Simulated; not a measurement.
**Bi3Ru: candidate structures**

2 trial structures of Bi3Ru are relaxed, then compared.

Program: an electronic-structure code. Level of theory: DFT PBE, scalar-relativistic, plane waves, PAW. These are calculated values, not measurements.

**1. Starting point**

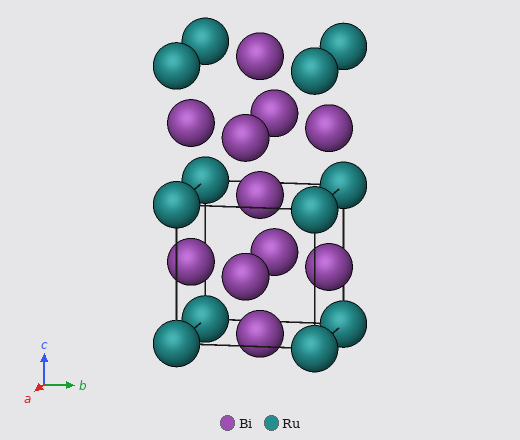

Start, viewed slightly off an axis; bismuth purple, ruthenium teal. 1×1×2 cells are drawn. Atoms on the faces are drawn again on the opposite ones.

Structure file:

```cif
data_structure
_symmetry_space_group_name_H-M 'P 1'
_symmetry_Int_Tables_number 1
_cell_length_a 4.6856
_cell_length_b 4.6856
_cell_length_c 4.6856
_cell_angle_alpha 90.000
_cell_angle_beta 90.000
_cell_angle_gamma 90.000
_cell_volume 102.87
loop_
_atom_site_label
_atom_site_type_symbol
_atom_site_fract_x
_atom_site_fract_y
_atom_site_fract_z
_atom_site_occupancy
Bi1 Bi 0.00000 0.50000 0.50000 1
Bi2 Bi 0.50000 0.00000 0.50000 1
Bi3 Bi 0.50000 0.50000 0.00000 1
Ru1 Ru 0.00000 0.00000 0.00000 1
```

This is candidate A: Cu3Au (L1_2) type (Pm-3m, No. 221).

**2. Probe: one point at the start (candidate A)**

Input file input.yaml:

```yaml
crystal:
  lattice:
    - [4.6855818527, 0.0, 0.0]
    - [0.0, 4.6855818527, 0.0]
    - [0.0, 0.0, 4.6855818527]
  atoms:
    - { symbol: Bi, position: [0.0, 0.5, 0.5] }
    - { symbol: Bi, position: [0.5, 0.0, 0.5] }
    - { symbol: Bi, position: [0.5, 0.5, 0.0] }
    - { symbol: Ru, position: [0.0, 0.0, 0.0] }
basis:
  ecutwfc: 420
kpoints:
  mp_grid: { grid: [4, 4, 4] }
hamiltonian:
  xc: pbe
scf:
  occupations: { method: gaussian, width: 0.1 }
  lower_state_search: "off"
output:
  forces: true
  stress: true
  eigenvalues: true
```

Command:

```bash
dft run input.yaml --threads 1 --pin off --max-ram 2560MiB --backend cpu --events-out ev --progress --plain --runs-dir out
```

Standard output (excerpt; [...] marks lines left out):

```text
Warning: RAYON_NUM_THREADS=1 ignored (pool sized by the plan → 1); use --threads N
[...]
Pseudopotentials: kind: paw
Pseudopotential: Bi, paw, valence charge 15, recommended cutoff 420 eV (normal), Bi.paw
Pseudopotential: Ru, paw, valence charge 16, recommended cutoff 420 eV (normal), Ru.paw
Functional definition: PBE
[...]
Crystal: 4 atoms, lattice volume = 102.870 Å³
Basis set: ecut = 420 eV, 2007 PW (Γ), exchange–correlation on 64×64×64 points (8 copies of the dense FFT grid, shifted against one another)
Bands: 37, of which v1, the nominal top of the filled ones, is band 31 counted from 1 (30 counted from 0)
Symmetry: 48 space group operations
Space group: Pm-3m (ITA 221), of the structure as read, at distance tolerance 4.7e-5 Å
k-points: 10 of 64
[...]
SCF iter   1: F=—  HF=-43066.041652 eV  |F-HF|=—  |Δ(HF+E_count)|=         —  Δρ=2.78e-3  dr2=3.98e-3  ethr=1.77e-3  ⟨swp⟩=6.4  Hψ=1451  notcnv=0  defer=1
[...]
SCF iter   6: F=-43066.043191 eV  HF=-43066.043191 eV  |F-HF|=4.07e-10  |Δ(HF+E_count)|=   9.49e-9  Δρ=1.08e-6  dr2=8.50e-10  ethr=3.16e-11  ⟨swp⟩=6.0  Hψ=1380  notcnv=0
[...]
SCF converged after 6 iterations
Free energy (F): -43066.043191 eV
[...]
E sigma→0 (E₀):  -43066.034897 eV
Entropy (-TS):   -0.016589 eV (-4.147 meV/atom)
Fermi energy:    13.568628 eV
[...]
--- Forces (eV/Å), atoms counted from 1 ---
  atom   1  Bi     0.00000000    -0.00000000     0.00000000
  atom   2  Bi     0.00000000    -0.00000000     0.00000000
  atom   3  Bi     0.00000000    -0.00000000     0.00000000
  atom   4  Ru    -0.00000000     0.00000000    -0.00000000
[...]
--- Stress (GPa, compression-positive) ---
       -0.380995       0.000000       0.000000
        0.000000      -0.380995       0.000000
        0.000000      -0.000000      -0.380995
  P = ⅓ Tr σ = -0.3810 GPa (-3.810 kbar)
--- Band table (eV; the first three rows and the last of 10) ---
[...]
```

Run time: 2.2 s. Hardware: 1 thread of Arm Neoverse V2, shared host; peak memory 0.34 GiB.

The probe gives pressure -0.4 GPa, largest force 0.00 eV/Å, gap on this mesh none (metal). By this gap the next run takes a mesh of 10×10×10.

**3. Full relaxation (candidate A)**

Edit input.yaml of step 2 so:

```diff
@@ -13,3 +13,3 @@
 kpoints:
-  mp_grid: { grid: [4, 4, 4] }
+  mp_grid: { grid: [10, 10, 10] }
 hamiltonian:
@@ -18,3 +18,2 @@
   occupations: { method: gaussian, width: 0.1 }
-  lower_state_search: "off"
 output:
@@ -23 +22,6 @@
   eigenvalues: true
+relax:
+  adjacent_minimum: "off"
+  f_tol: 0.01
+  max_steps: 80
+  cell: { stress_tol: 0.05 }
```

Command:

```bash
dft run input.yaml --threads 1 --pin off --max-ram 2560MiB --backend cpu --events-out ev --progress --plain --runs-dir out
```

Standard output (excerpt; [...] marks lines left out):

```text
Warning: RAYON_NUM_THREADS=1 ignored (pool sized by the plan → 1); use --threads N
[...]
[... 4 set-up lines as earlier in the session ...]
[...]
Crystal: 4 atoms, lattice volume = 102.870 Å³
Basis set: ecut = 420 eV, 2007 PW (Γ), exchange–correlation on 64×64×64 points (8 copies of the dense FFT grid, shifted against one another)
Bands: 37, of which v1, the nominal top of the filled ones, is band 31 counted from 1 (30 counted from 0)
[... 2 set-up lines as earlier in the session ...]
k-points: 56 of 1000
[...]
SCF iter   1: F=—  HF=-43065.873136 eV  |F-HF|=—  |Δ(HF+E_count)|=         —  Δρ=4.36e-3  dr2=3.92e-2  ethr=1.77e-3  ⟨swp⟩=6.6  Hψ=8166  notcnv=0  defer=1
[...]
  atom   1  Bi     0.00000000     0.00000000     0.00000000
  atom   2  Bi     0.00000000    -0.00000000     0.00000000
  atom   3  Bi     0.00000000    -0.00000000    -0.00000000
  atom   4  Ru    -0.00000000     0.00000000     0.00000000
[...]
--- Stress (GPa, compression-positive) ---
        0.001145      -0.000000      -0.000000
        0.000000       0.001145       0.000000
        0.000000       0.000000       0.001145
  P = ⅓ Tr σ = 0.0011 GPa (0.011 kbar)
--- Band table (eV; the first three rows and the last of 56) ---
[...]
--- Relaxed structure (1 steps of the walk, 1 accepted, 1 SCFs on fresh bases) ---
  F+E_penalty+E_count = -43065.87145885 eV   max|allowed force component| = 9.545e-29 eV/Å   (the final SCF, on the basis selected at the relaxed cell)
  cell:  # Å, volume = 102.8704 Å³
    - [4.6855818527, 0.0, 0.0]
    - [0.0, 4.6855818527, 0.0]
    - [0.0, 0.0, 4.6855818527]
  atoms:
    - { symbol: Bi, position: [0.0, 0.5, 0.5] }
    - { symbol: Bi, position: [0.5, 0.0, 0.5] }
    - { symbol: Bi, position: [0.5, 0.5, 0.0] }
    - { symbol: Ru, position: [0.0, 0.0, 0.0] }
```

Wall time 24 s (1 thread of Arm Neoverse V2, shared host); peak memory 0.45 GiB.

Step by step:

```csv
step,E - E(step 1) (eV/cell),largest force component (eV/Å),pressure (GPa),volume (Å³)
1,0.0000,0.0000,0.00,102.87
2,0.0000,0.0000,0.00,102.87
```

Step 1 is the start. Step 2 repeats the geometry before it on a plane-wave basis chosen anew for that cell, so its energy need not be comparable with the rows above.

|  | before | after | change |
| --- | --- | --- | --- |
| a (Å) | 4.686 | 4.686 | 0.0 % |
| b (Å) | 4.686 | 4.686 | 0.0 % |
| c (Å) | 4.686 | 4.686 | 0.0 % |
| volume (Å³/atom) | 25.72 | 25.72 | 0.0 % |
| shortest distance (Å) | 3.313 | 3.313 | 0.0 % |
| space group (0.01 Å) | Pm-3m | Pm-3m | same |

Forces and stress were held to the start's 48 operations: a distortion of lower symmetry was not tested.

**4. Candidate B: ReO3 type (Pm-3m, No. 221)**

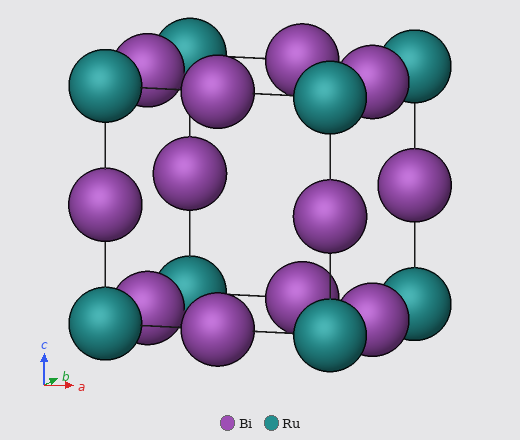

The start of candidate B, seen slightly off an axis (bismuth purple, ruthenium teal); 1×1×1 cells, with atoms on the faces drawn twice.

```cif
data_structure
_symmetry_space_group_name_H-M 'Pm-3m'
_symmetry_Int_Tables_number 221
_cell_length_a 5.1039
_cell_length_b 5.1039
_cell_length_c 5.1039
_cell_angle_alpha 90.000
_cell_angle_beta 90.000
_cell_angle_gamma 90.000
_cell_volume 132.96
loop_
_atom_site_label
_atom_site_type_symbol
_atom_site_symmetry_multiplicity
_atom_site_Wyckoff_symbol
_atom_site_fract_x
_atom_site_fract_y
_atom_site_fract_z
_atom_site_occupancy
Bi1 Bi 3 d 0.50000 0.00000 0.00000 1
Ru1 Ru 1 a 0.00000 0.00000 0.00000 1
```

**5. A first look at the start (candidate B)**

Input file input.yaml:

```yaml
crystal:
  lattice:
    - [5.1039364977, 0.0, 0.0]
    - [0.0, 5.1039364977, 0.0]
    - [0.0, 0.0, 5.1039364977]
  atoms:
    - { symbol: Bi, position: [0.5, 0.0, 0.0] }
    - { symbol: Bi, position: [0.0, 0.5, 0.0] }
    - { symbol: Bi, position: [0.0, 0.0, 0.5] }
    - { symbol: Ru, position: [0.0, 0.0, 0.0] }
basis:
  ecutwfc: 420
kpoints:
  mp_grid: { grid: [4, 4, 4] }
hamiltonian:
  xc: pbe
scf:
  occupations: { method: gaussian, width: 0.1 }
  lower_state_search: "off"
output:
  forces: true
  stress: true
  eigenvalues: true
```

Command:

```bash
dft run input.yaml --threads 1 --pin off --max-ram 2560MiB --backend cpu --events-out ev --progress --plain --runs-dir out
```

Standard output (excerpt; [...] marks lines left out):

```text
Warning: RAYON_NUM_THREADS=1 ignored (pool sized by the plan → 1); use --threads N
[...]
[... 4 set-up lines as earlier in the session ...]
[...]
Crystal: 4 atoms, lattice volume = 132.958 Å³
Basis set: ecut = 420 eV, 2553 PW (Γ), exchange–correlation on 72×72×72 points (8 copies of the dense FFT grid, shifted against one another)
Bands: 37, of which v1, the nominal top of the filled ones, is band 31 counted from 1 (30 counted from 0)
[... 1 set-up line as earlier in the session ...]
Space group: Pm-3m (ITA 221), of the structure as read, at distance tolerance 5.1e-5 Å
k-points: 10 of 64
[...]
SCF iter   1: F=—  HF=-43065.080912 eV  |F-HF|=—  |Δ(HF+E_count)|=         —  Δρ=6.32e-3  dr2=8.37e-2  ethr=1.77e-3  ⟨swp⟩=6.6  Hψ=1421  notcnv=0
[...]
SCF iter   8: F=-43065.077133 eV  HF=-43065.077133 eV  |F-HF|=2.10e-8  |Δ(HF+E_count)|=   1.09e-7  Δρ=2.88e-6  dr2=1.25e-8  ethr=1.64e-10  ⟨swp⟩=10.3  Hψ=1728  notcnv=0
[...]
SCF converged after 8 iterations
Free energy (F): -43065.077133 eV
[...]
E sigma→0 (E₀):  -43065.055441 eV
Entropy (-TS):   -0.043383 eV (-10.846 meV/atom)
Fermi energy:    9.644685 eV
[...]
--- Forces (eV/Å), atoms counted from 1 ---
  atom   1  Bi    -0.00000000    -0.00000000    -0.00000000
  atom   2  Bi     0.00000000    -0.00000000    -0.00000000
  atom   3  Bi     0.00000000     0.00000000     0.00000000
  atom   4  Ru    -0.00000000     0.00000000     0.00000000
[...]
--- Stress (GPa, compression-positive) ---
        9.569944       0.000000      -0.000000
       -0.000000       9.569944       0.000000
        0.000000       0.000000       9.569944
  P = ⅓ Tr σ = 9.5699 GPa (95.699 kbar)
--- Band table (eV; the first three rows and the last of 10) ---
[...]
```

Wall time 3.3 s (1 thread of Arm Neoverse V2, shared host); peak memory 0.37 GiB.

Read-out: pressure 9.6 GPa, largest force 0.00 eV/Å, gap on this mesh none (metal). Stress or forces are large, so a loose relaxation on a coarse mesh comes first.

**6. A loose first relaxation (candidate B)**

Edit input.yaml of step 5 so:

```diff
@@ -23 +23,6 @@
   eigenvalues: true
+relax:
+  adjacent_minimum: "off"
+  f_tol: 0.04
+  max_steps: 70
+  cell: { stress_tol: 0.4 }
```

Command:

```bash
dft run input.yaml --threads 1 --pin off --max-ram 2560MiB --backend cpu --events-out ev --progress --plain --runs-dir out
```

Standard output (excerpt; [...] marks lines left out):

```text
Warning: RAYON_NUM_THREADS=1 ignored (pool sized by the plan → 1); use --threads N
[...]
[... 4 set-up lines as earlier in the session ...]
[...]
Crystal: 4 atoms, lattice volume = 132.958 Å³
Basis set: ecut = 420 eV, 2553 PW (Γ), exchange–correlation on 72×72×72 points (8 copies of the dense FFT grid, shifted against one another)
Bands: 37, of which v1, the nominal top of the filled ones, is band 31 counted from 1 (30 counted from 0)
[... 2 set-up lines as earlier in the session ...]
k-points: 10 of 64
[...]
SCF iter   1: F=—  HF=-43065.080912 eV  |F-HF|=—  |Δ(HF+E_count)|=         —  Δρ=6.32e-3  dr2=8.37e-2  ethr=1.77e-3  ⟨swp⟩=6.6  Hψ=1421  notcnv=0
[...]
--- Stress (GPa, compression-positive) ---
       -0.127526       0.000000       0.000000
        0.000000      -0.127526      -0.000000
        0.000000      -0.000000      -0.127526
  P = ⅓ Tr σ = -0.1275 GPa (-1.275 kbar)
--- Band table (eV; the first three rows and the last of 10) ---
[...]
--- Relaxed structure (2 steps of the walk, 2 accepted, 1 SCFs on fresh bases) ---
  F+E_penalty+E_count = -43065.60465894 eV   max|allowed force component| = 9.372e-30 eV/Å   (the final SCF, on the basis selected at the relaxed cell)
  cell:  # Å, volume = 153.3669 Å³
    - [5.352753401962874, 8.024708101613484e-36, -4.1086505480261036e-33]
    - [8.024708101613484e-36, 5.352753401962875, 0.0]
    - [-4.1086505480261036e-33, 0.0, 5.352753401962875]
  atoms:
    - { symbol: Bi, position: [0.5, -2.2879367061772337e-47, -2.865203769218834e-48] }
    - { symbol: Bi, position: [-2.5453306296708874e-46, 0.5, 2.0019452254104122e-47] }
    - { symbol: Bi, position: [-2.544899646361385e-46, 1.487159310304878e-46, 0.5] }
    - { symbol: Ru, position: [4.2898826258794555e-47, -6.291827851289868e-47, -1.4299608752931515e-47] }
```

Wall time 11 s (1 thread of Arm Neoverse V2, shared host); peak memory 0.39 GiB.

The steps of the relaxation:

```csv
step,energy from step 1 (eV/cell),largest force component (eV/Å),pressure (GPa),volume (Å³)
1,0.0000,0.0000,9.57,132.96
2,-0.5238,0.0000,-0.12,153.37
3,-0.5275,0.0000,-0.13,153.37
```

Step 1 is the start. Step 3 repeats the geometry before it on a plane-wave basis chosen anew for that cell, so its energy need not be comparable with the rows above.

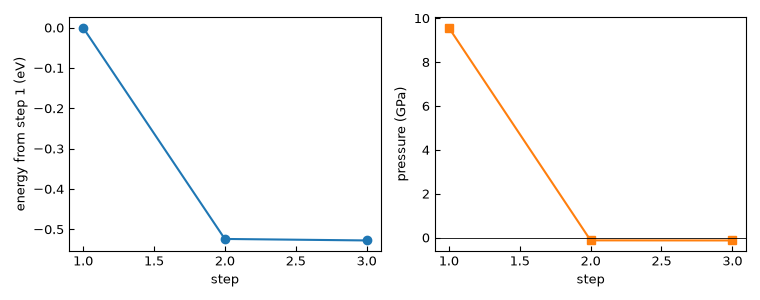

Energy and pressure along the relaxation.

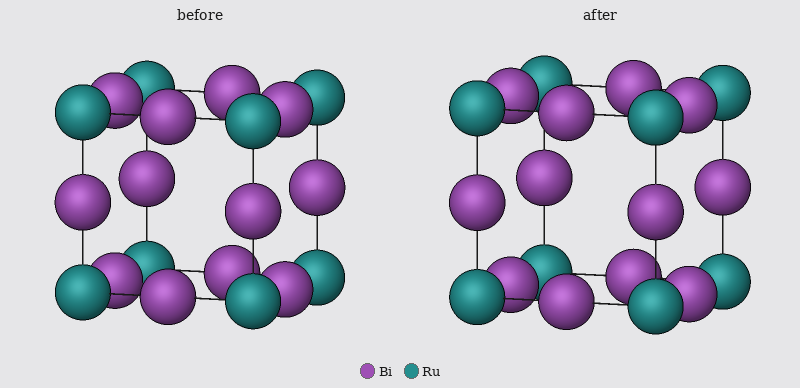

Before and after, at one scale.

|  | before | after | change |
| --- | --- | --- | --- |
| a (Å) | 5.104 | 5.353 | +4.9 % |
| b (Å) | 5.104 | 5.353 | +4.9 % |
| c (Å) | 5.104 | 5.353 | +4.9 % |
| volume (Å³/atom) | 33.24 | 38.34 | +15.3 % |
| shortest distance (Å) | 2.552 | 2.676 | +4.9 % |
| space group (0.01 Å) | Pm-3m | Pm-3m | same |

The run keeps the 48 symmetry operations of the start, so it could not have lowered the symmetry.

**7. Full relaxation (candidate B)**

Input file input.yaml:

```yaml
crystal:
  lattice:
    - [5.352753402, 0.0, 0.0]
    - [0.0, 5.352753402, 0.0]
    - [0.0, 0.0, 5.352753402]
  atoms:
    - { symbol: Bi, position: [0.5, 0.0, 0.0] }
    - { symbol: Bi, position: [0.0, 0.5, 0.0] }
    - { symbol: Bi, position: [0.0, 0.0, 0.5] }
    - { symbol: Ru, position: [0.0, 0.0, 0.0] }
basis:
  ecutwfc: 420
kpoints:
  mp_grid: { grid: [10, 10, 10] }
hamiltonian:
  xc: pbe
scf:
  occupations: { method: gaussian, width: 0.1 }
output:
  forces: true
  stress: true
  eigenvalues: true
relax:
  adjacent_minimum: "off"
  f_tol: 0.01
  max_steps: 80
  cell: { stress_tol: 0.05 }
```

Command:

```bash
dft run input.yaml --threads 1 --pin off --max-ram 2560MiB --backend cpu --events-out ev --progress --plain --runs-dir out
```

Standard output (excerpt; [...] marks lines left out):

```text
Warning: RAYON_NUM_THREADS=1 ignored (pool sized by the plan → 1); use --threads N
[...]
[... 4 set-up lines as earlier in the session ...]
[...]
Crystal: 4 atoms, lattice volume = 153.367 Å³
Basis set: ecut = 420 eV, 2969 PW (Γ), exchange–correlation on 72×72×72 points (8 copies of the dense FFT grid, shifted against one another)
Bands: 37, of which v1, the nominal top of the filled ones, is band 31 counted from 1 (30 counted from 0)
[... 1 set-up line as earlier in the session ...]
Space group: Pm-3m (ITA 221), of the structure as read, at distance tolerance 5.4e-5 Å
k-points: 56 of 1000
[...]
SCF iter   1: F=—  HF=-43065.617700 eV  |F-HF|=—  |Δ(HF+E_count)|=         —  Δρ=8.29e-3  dr2=1.98e-1  ethr=1.77e-3  ⟨swp⟩=6.6  Hψ=8079  notcnv=0
[...]
       -0.046016      -0.000000      -0.000000
       -0.000000      -0.046016      -0.000000
       -0.000000      -0.000000      -0.046016
  P = ⅓ Tr σ = -0.0460 GPa (-0.460 kbar)
--- Band table (eV; the first three rows and the last of 56) ---
[...]
--- Relaxed structure (2 steps of the walk, 2 accepted, 1 SCFs on fresh bases) ---
  F+E_penalty+E_count = -43065.60692775 eV   max|allowed force component| = 1.529e-29 eV/Å   (the final SCF, on the basis selected at the relaxed cell)
  cell:  # Å, volume = 153.6875 Å³
    - [5.356479993041982, -6.419766481290786e-35, -6.419766481290786e-35]
    - [-9.62964972193618e-35, 5.356479993041982, 3.209883240645393e-35]
    - [-3.209883240645393e-35, 3.209883240645393e-35, 5.356479993041982]
  atoms:
    - { symbol: Bi, position: [0.5, 2.1816441946127547e-47, 1.0362576057498452e-46] }
    - { symbol: Bi, position: [3.3814482729731413e-46, 0.5, -2.726955014589315e-47] }
    - { symbol: Bi, position: [1.199870897478139e-46, 1.527110844758277e-46, 0.5] }
    - { symbol: Ru, position: [-5.7812005827899036e-46, 2.1815851255810956e-47, 3.8177739697669186e-47] }
```

Run time: 52 s. Hardware: 1 thread of Arm Neoverse V2, shared host; peak memory 0.53 GiB.

Step by step:

```
step  energy from step 1 (eV/cell)  largest force component (eV/Å)  pressure (GPa)  volume (Å³)
   1                        0.0000                          0.0000            0.06       153.37
   2                        0.0000                          0.0000           -0.05       153.69
   3                        0.0000                          0.0000           -0.05       153.69
```

Step 1 is the start. Step 3 repeats the geometry before it on a plane-wave basis chosen anew for that cell, so its energy need not be comparable with the rows above.

|  | before | after | change |
| --- | --- | --- | --- |
| a (Å) | 5.353 | 5.356 | +0.1 % |
| b (Å) | 5.353 | 5.356 | +0.1 % |
| c (Å) | 5.353 | 5.356 | +0.1 % |
| volume (Å³/atom) | 38.34 | 38.42 | +0.2 % |
| shortest distance (Å) | 2.676 | 2.678 | +0.1 % |
| space group (0.01 Å) | Pm-3m | Pm-3m | same |

Forces and stress were held to the start's 48 operations: a distortion of lower symmetry was not tested.

**8. Stability test: the unmoved cell on a coarse mesh (candidate B)**

Input file input.yaml:

```yaml
crystal:
  lattice:
    - [0.0, 5.356479993, 0.0]
    - [0.0, 0.0, 5.356479993]
    - [10.7129599861, 0.0, 0.0]
  atoms:
    - { symbol: Bi, position: [0.0, 0.0, 0.25] }
    - { symbol: Bi, position: [0.0, 0.0, 0.75] }
    - { symbol: Bi, position: [0.5, 1.0, 0.0] }
    - { symbol: Bi, position: [0.5, 0.0, 0.5] }
    - { symbol: Bi, position: [0.0, 0.5, 0.0] }
    - { symbol: Bi, position: [0.0, 0.5, 0.5] }
    - { symbol: Ru, position: [0.0, 0.0, 0.5] }
    - { symbol: Ru, position: [0.0, 0.0, 0.0] }
basis:
  ecutwfc: 420
kpoints:
  mp_grid: { grid: [4, 4, 2] }
hamiltonian:
  xc: pbe
scf:
  occupations: { method: gaussian, width: 0.1 }
output:
  forces: true
  stress: true
  eigenvalues: true
```

Command:

```bash
dft run input.yaml --threads 1 --pin off --max-ram 2560MiB --backend cpu --events-out ev --progress --plain --runs-dir out
```

Standard output (excerpt; [...] marks lines left out):

```text
[...]
SCF converged after 9 iterations
Free energy (F): -86131.208577 eV
[...]
E sigma→0 (E₀):  -86131.154455 eV
Entropy (-TS):   -0.108245 eV (-13.531 meV/atom)
Fermi energy:    7.789754 eV
[...]
--- Forces (eV/Å), atoms counted from 1 ---
  atom   1  Bi     0.00000000     0.00000000     0.00000000
  atom   2  Bi     0.00000000     0.00000000     0.00000000
  atom   3  Bi     0.00000000    -0.00000000     0.00000000
  atom   4  Bi     0.00000000    -0.00000000    -0.00000000
  atom   5  Bi     0.00000000     0.00000000    -0.00000000
  atom   6  Bi     0.00000000    -0.00000000    -0.00000000
  atom   7  Ru     0.00000000     0.00000000    -0.00000000
  atom   8  Ru     0.00000000     0.00000000     0.00000000
[...]
--- Stress (GPa, compression-positive) ---
       -0.229541       0.000000       0.000000
        0.000000      -0.229506      -0.000000
        0.000000      -0.000000      -0.229506
  P = ⅓ Tr σ = -0.2295 GPa (-2.295 kbar)
--- Band table (eV; the first three rows and the last of 12) ---
[...]
```

Wall time 13 s (1 thread of Arm Neoverse V2, shared host); peak memory 0.57 GiB.

The cell is 2 times the relaxed one, so that distortions of longer period can show.

[end of part 1 of 2]
